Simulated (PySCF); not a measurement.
## Electronic structure of C₃HfN₃ (charge +1) in real space

The calculation's input:

```
mol = gto.M(atom='''
Hf     0.00000    -0.00000    -0.82832
C      1.90933    -0.00002     0.08050
N      2.99537    -0.00002     0.51553
C     -0.95465     1.65354     0.08050
N     -1.49766     2.59408     0.51553
C     -0.95468    -1.65352     0.08050
N     -1.49771    -2.59405     0.51553''',
    basis={'Hf': 'def2-SVP', 'C': 'def2-SVP', 'N': 'def2-SVP'},
    ecp={'Hf': 'def2-SVP'},
    charge=1, spin=0)
mf = dft.RKS(mol, xc='PBE0')
mf.grids.atom_grid = (75, 302)  # f atoms: at least (60, 302), unpruned
mf = mf.density_fit()  # Hf def2-universal-JKFIT, C def2-universal-JKFIT, N def2-universal-JKFIT
mf.conv_tol = 1e-09; mf.max_cycle = 55
mf.kernel(dm0)
```

Run with:

```sh
OMP_NUM_THREADS=2 python run.py
```

Core potentials replace the inner electrons of Hf.

These are results of RKS PBE0, Hf def2-SVP with ECP60, C def2-SVP, N def2-SVP; non-relativistic Hamiltonian with scalar-relativistic core potentials where named; density fitting in PySCF, not measurements.

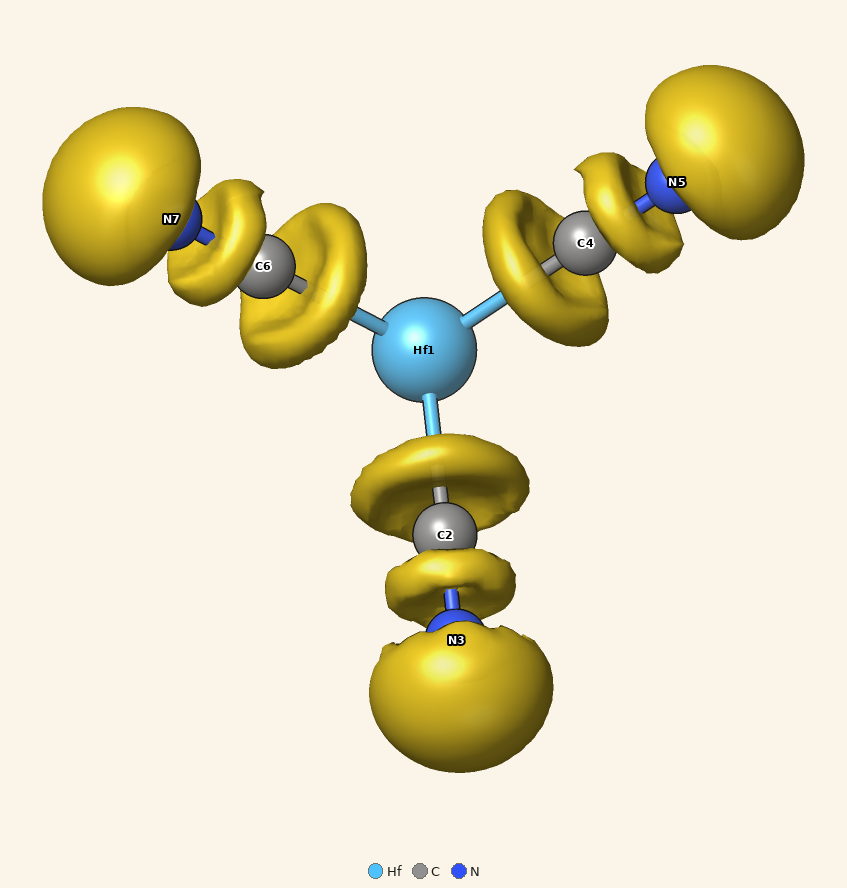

Figure 1. Isosurface of the ELF at 0.8 (yellow), seen at a tilt. Core shells and regions of very low density are left out.

What do the ELF domains correspond to?

The ELF exceeds this value in three regions between bonded C–N atoms (shared pairs), three lobes of the valence shell of C pointing towards Hf and three lobes on N, pointing away from the bonds (lone pairs).


C–N (1.17 Å): the ELF peaks at about 0.85 between the atoms; a short, multiple covalent bond. C–Hf (2.11 Å): the ELF peaks at about 0.95 in the valence shell of C, 0.7 Å from its nucleus, and is about 0.45 at the midpoint.

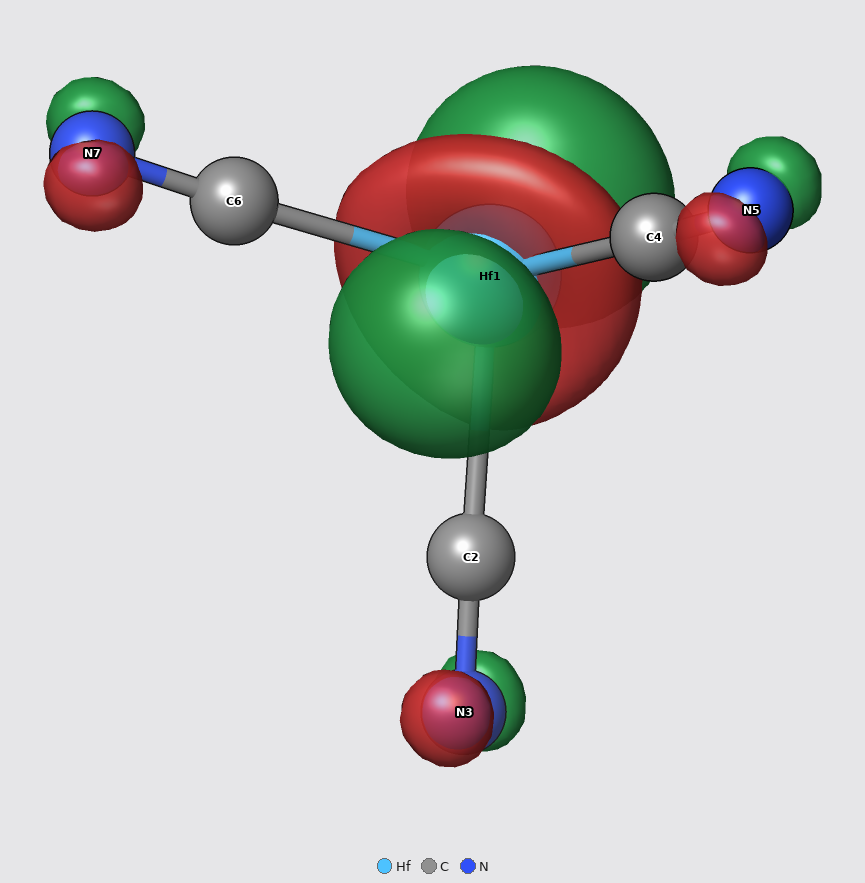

Figure 2. The LUMO at ±0.15 Å⁻³ᐟ² (green and red are the two phases), seen at a tilt.

What is the character of this orbital?

It lies mainly on Hf1 (about 80 %). Its energy is −10.04 eV.

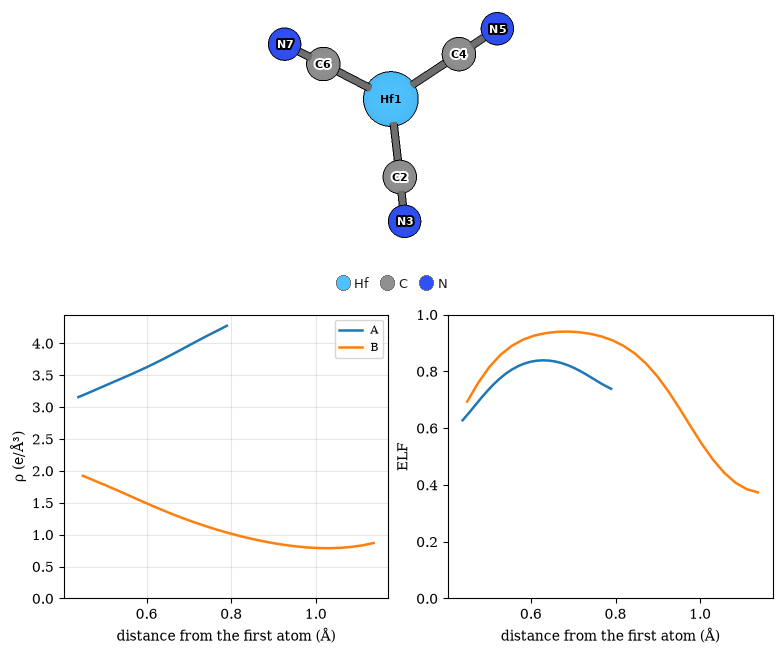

Figure 3. Electron density and electron localisation function along straight lines between neighbouring atoms. The curves leave out the atomic cores. The structure is drawn too.

Which curve belongs to which contact (C–Hf and C–N)? The first atom named is at distance zero.

Curve A: C–N (1.17 Å): the density is about 3.6 e/Å³ at the midpoint; the ELF peaks at about 0.85 between the atoms: a multiple bond. Curve B: C–Hf (2.11 Å): ρ at the midpoint is about 0.79 e/Å³; the ELF peaks at about 0.95 in the valence shell of C, 0.7 Å from its nucleus, and is about 0.45 at the midpoint.

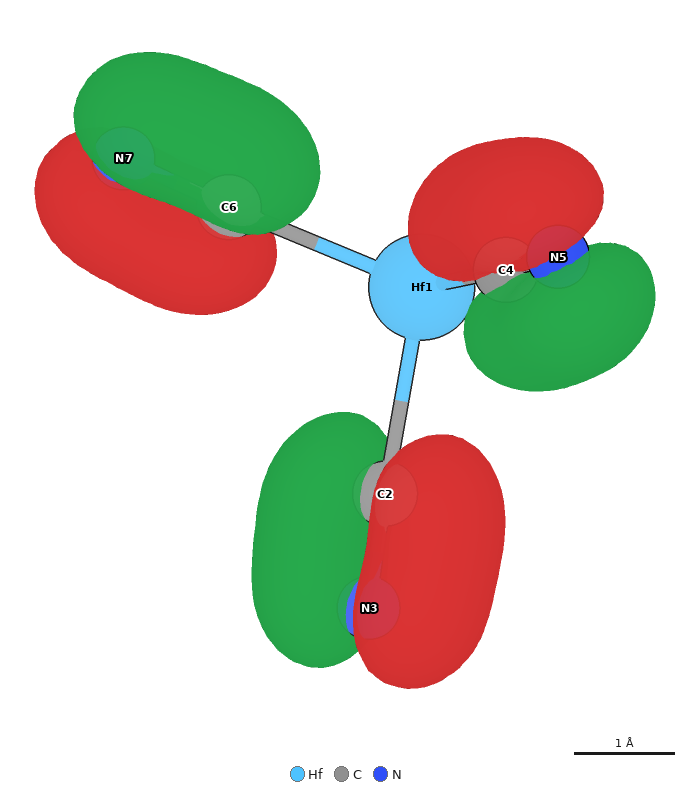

Figure 4. The HOMO at ±0.1 Å⁻³ᐟ² (green and red are the two phases), seen at a tilt.

What is the character of this orbital?

Its weight (Hirshfeld) is mainly on N3 (about 20 %), N5 (about 20 %), N7 (about 20 %), C2 (about 15 %), C6 (about 15 %) and C4 (about 15 %). Its energy is −15.24 eV.

The PySCF run behind this (7 atoms in its input) took 17 s (wall time) on 2 threads of Arm Neoverse V1. The host was shared with other jobs.
